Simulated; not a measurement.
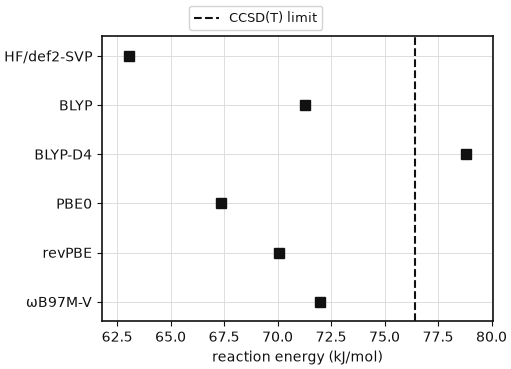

Electronic reaction energy of SnSiH₅Cl ([SiH3][SnH2][Cl]) + H₂ ([H][H]) → SnSiH₆ ([SiH3][SnH3]) + HCl (Cl) (SMILES in brackets) at several levels (functionals in def2-TZVPP unless a basis is named), isolated molecules at PBE0-D4 triple-zeta geometries, minima by their frequencies, no zero-point or thermal terms. The line is frozen-core CCSD(T) at the basis limit (MP2 extrapolated from triple and quadruple zeta, plus CCSD(T) less MP2 in a smaller set). No dispersion term is added to BLYP, PBE0 and revPBE. The distance of HF/def2-SVP to the limit includes basis error. Core potentials past Kr. The limit lies 11.8 kJ/mol from CCSD(T)/def2-TZVPP, so the line itself is uncertain by a part of that.

What do zero-point energy and temperature add?

Zero-point change 4.7 kJ/mol; at 298.15 K and 1 bar the CCSD(T) limit plus thermal terms gives an enthalpy of reaction of 78.5 and a free energy of 75.3 kJ/mol (harmonic PBE0-D4 modes, ideal gas).

What range do the values span, the line included?

From 63.0 kJ/mol (HF/def2-SVP) to 78.8 kJ/mol (BLYP-D4).

Caveats: outer-core shells are correlated without core-valence functions, which makes the correlated values less sure; spin-orbit coupling is left out, and with Sn it can shift these values.
